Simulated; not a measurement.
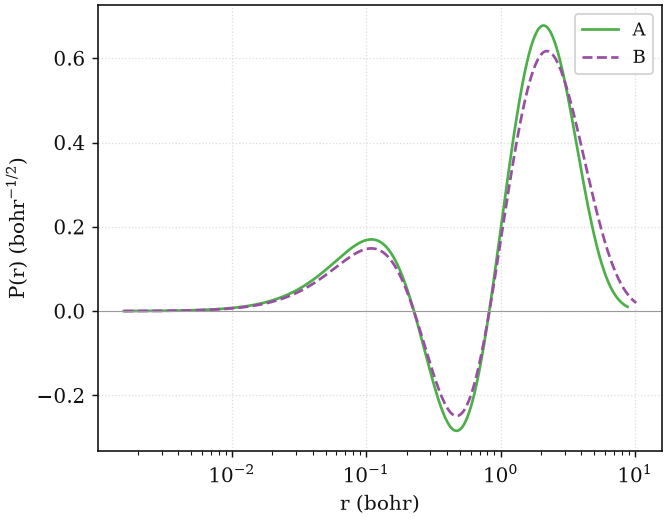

Two charge states of germanium were computed: Ge in [Ar] 3d10 4s2 4p2 (both spins equally filled); Ge⁺ in [Ar] 3d10 4s2 4p1 (high spin). Theory: non-relativistic Kohn-Sham, BLYP, spin-polarised, spherical densities, point nucleus (computed with the in-house radial solver).

The plot shows P(r) = r R(r) of the 4p up orbital in both runs.

Q: Assign A and B.

Answer: A is Ge⁺ in [Ar] 3d10 4s2 4p1 (high spin) (⟨r⟩ = 2.55 bohr, eigenvalue −11.5 eV); B is Ge in [Ar] 3d10 4s2 4p2 (both spins equally filled) (⟨r⟩ = 2.92 bohr, eigenvalue −3.82 eV). Fewer electrons screen less, so the orbital shrinks.

Of two timed runs behind this, the shorter needed 0.21 s of wall time and the longer 5.2 s, on one thread (processor not recorded).
